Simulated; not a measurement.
# The potential across P/Co(0001)

A slab of P/Co(0001) between vacuum on both sides (PBE, 6 × 6 k-points in the plane). The curve is the electrostatic potential energy of an electron, averaged over planes parallel to the surface; zero is the Fermi level.

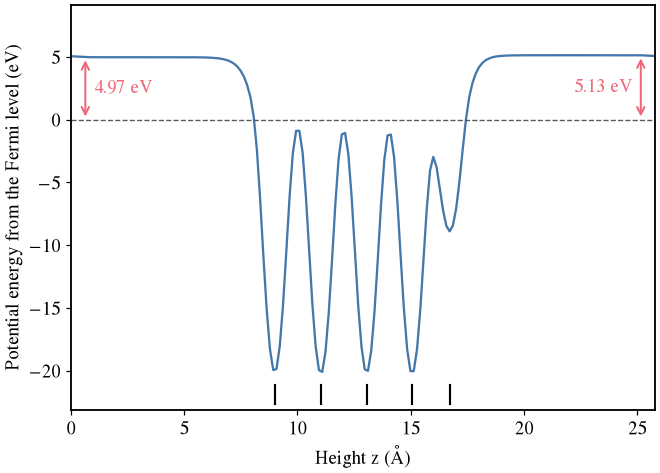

Away from the slab the potential is flat, and its height above the Fermi level is the work function: 5.13 eV on the upper face and 4.97 eV on the lower one. The difference of 0.16 eV is the step that the slab's dipole makes between its two sides. The ticks at the foot mark the five atomic layers, the adsorbate among them, 7.7 Å from the first to the last. There is one P atom to 10.9 Å² of surface. P sits on the upper face alone, in fcc hollows; whether it would rather sit elsewhere isn't told here. The lower face is bare. Near the atoms the curve depends on how their cores are smoothed; only its flat parts count here. With so few layers the work function can still change by about a tenth of an eV as the slab grows.

Unless a measurement is named, the values are calculated.

Cost of the run (relaxation of atoms and DOS, PBE, spin-polarised, Co8P, 18 atoms, k-mesh 6×6×1, cutoff 420 eV): 16 min of wall time on 4 threads of Arm Neoverse V1, shared host.
